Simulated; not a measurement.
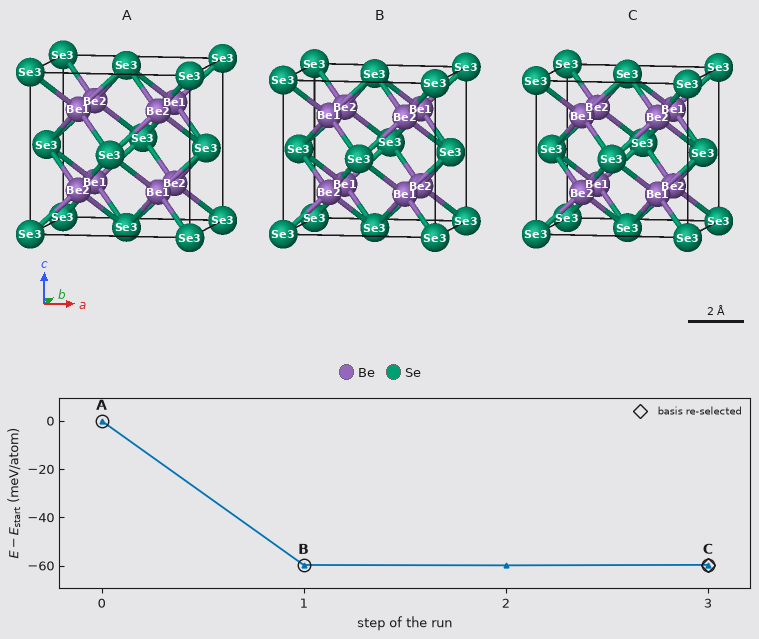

Frames of a relaxation of solid Be2Se (a generated structure, set up in Fm-3m) (coarse preliminary run), marked on the history of the run. A ball-and-stick model of the conventional cell (4 times the calculation's cell), seen slightly off an axis. Lengths and directions refer to the drawn axes.

Method: DFT PBE, scalar-relativistic, plane waves, PAW.

Input file:
```yaml
crystal:
  lattice:
    - [0.0, 2.99546499, 2.99546499]
    - [2.99546499, 0.0, 2.99546499]
    - [2.99546499, 2.99546499, 0.0]
  atoms:
    - { symbol: Be, position: [0.75, 0.75, 0.75] }
    - { symbol: Be, position: [0.25, 0.25, 0.25] }
    - { symbol: Se, position: [0.0, 0.0, 0.0] }
basis:
  ecutwfc: 420
kpoints:
  mp_grid: { grid: [6, 6, 6] }
hamiltonian:
  xc: pbe
scf:
  occupations: { method: gaussian, width: 0.1 }
  lower_state_search: "off"
output:
  forces: true
  stress: true
  eigenvalues: true
relax:
  adjacent_minimum: "off"
  f_tol: 0.04
  max_steps: 70
  cell: { stress_tol: 0.4 }
```

Command:
```bash
dft run input.yaml --threads 1 --pin off --max-ram 2560MiB --backend cpu --events-out ev --progress --plain --runs-dir out
```

### Describe the path.

The atoms keep their places relative to the cell (all moves are under 0.005 Å). Cell: a = b = c 5.991 → 5.681 Å (−5.2 %). Volume −14.7 %. Some distances before and after: Be1–Se3 2.594 → 2.460 Å. The space group stays Fm-3m (No. 225). After 2 accepted moves (3 points after the start) the energy has fallen by 59.7 meV per atom. All forces vanish by symmetry, so only the cell relaxes. The pressure goes from −6.35 to 0.10 GPa. At 1 point the geometry stayed and the basis and grid were re-selected for the new cell (energy shift of 0.2 meV per atom at most each time). The run took 2.7 s on 1 thread of AMD EPYC 7R43 64-Core Processor (Zen 3), on a shared host, peak memory 0.36 GiB. Energy changes below include the shifts from bases selected anew. From step 0 to 1: volume −13.9 %, energy −59.7 meV per atom. From step 1 to 3: volume −0.9 %, energy +0.0 meV per atom.

```json
{"step": "0", "E − E(0), meV/atom": "0.00", "pressure, GPa": "-6.35", "volume, Å³/atom": "17.918", "note": ""}
{"step": "1", "E − E(0), meV/atom": "-59.72", "pressure, GPa": "-0.40", "volume, Å³/atom": "15.424", "note": ""}
{"step": "2", "E − E(0), meV/atom": "-59.87", "pressure, GPa": "0.11", "volume, Å³/atom": "15.280", "note": ""}
{"step": "3", "E − E(0), meV/atom": "-59.68", "pressure, GPa": "0.10", "volume, Å³/atom": "15.280", "note": "same geometry, new basis"}
```
